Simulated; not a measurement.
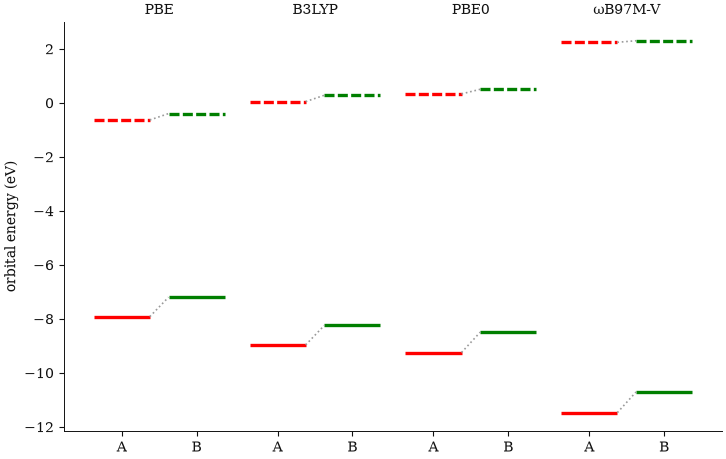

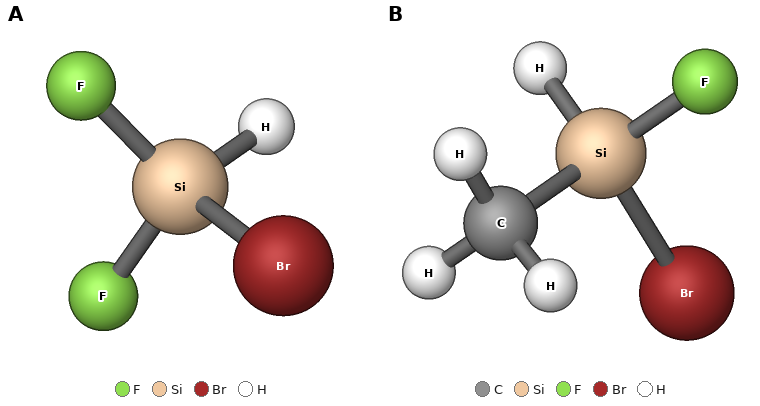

One change: A, SiHBrF₂ (SMILES F[SiH](F)Br), becomes B, CH₄BrFSi (SMILES C[Si@@H](F)Br). F on Si is replaced by CH₃. HOMO (solid) and LUMO (dashed) computed in def2-TZVPP at PBE0-D4/def2-TZVP geometries, both minima by their frequencies, gas phase. Empty levels above zero depend strongly on the basis.

**What does the change do to HOMO and LUMO?**

PBE: the HOMO rises by 0.72 eV, the LUMO rises by 0.24 eV, and the separation goes from 7.29 to 6.80 eV. B3LYP: the HOMO rises by 0.72 eV, the LUMO rises by 0.24 eV, and the separation goes from 9.01 to 8.52 eV. PBE0: the HOMO rises by 0.75 eV, the LUMO rises by 0.17 eV, and the separation goes from 9.58 to 9.00 eV. ωB97M-V: the HOMO rises by 0.77 eV, the LUMO rises by 0.06 eV, and the separation goes from 13.72 to 13.01 eV.

**Do the functionals agree on the effect?**

They agree on the direction for both levels; the HOMO shift lies between 0.72 and 0.77 eV and the LUMO shift between 0.06 and 0.24 eV, while the separations themselves differ by up to 6.4 eV between functionals.
